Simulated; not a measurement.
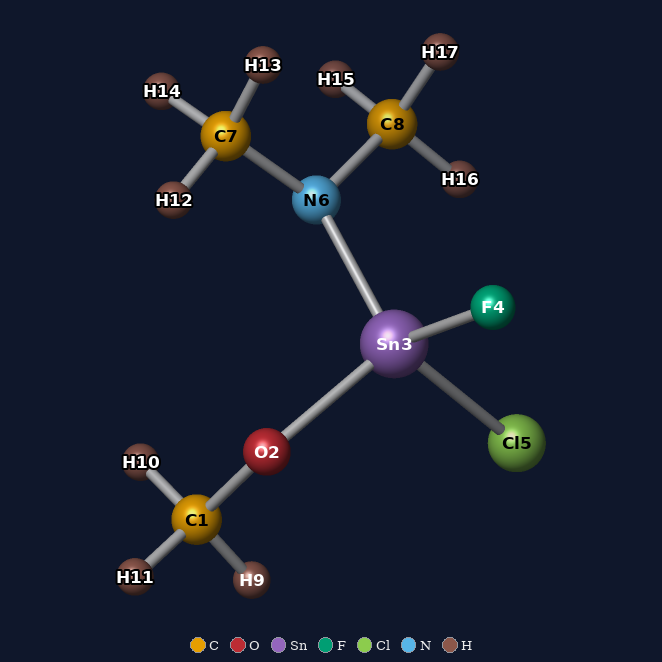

The atoms are numbered. Computed geometry: PBE-D4/def2-SVP optimisation. No frequency run is at hand to confirm it as a minimum.

Give the bond lengths.

| bond | length (Å) |
| --- | --- |
| C1–O2 | 1.422 |
| C1–H9 | 1.114 |
| C1–H10 | 1.115 |
| C1–H11 | 1.111 |
| O2–Sn3 | 1.995 |
| Sn3–F4 | 1.958 |
| Sn3–Cl5 | 2.360 |
| Sn3–N6 | 2.045 |
| N6–C7 | 1.456 |
| N6–C8 | 1.454 |
| C7–H12 | 1.109 |
| C7–H13 | 1.118 |
| C7–H14 | 1.115 |
| C8–H15 | 1.114 |
| C8–H16 | 1.109 |
| C8–H17 | 1.118 |

Cost: the calculation behind this (17 atoms in its input) took 24 s on one NVIDIA H100 GPU, with 3 threads (processor not recorded). The GPU was shared, and the program was a development build.
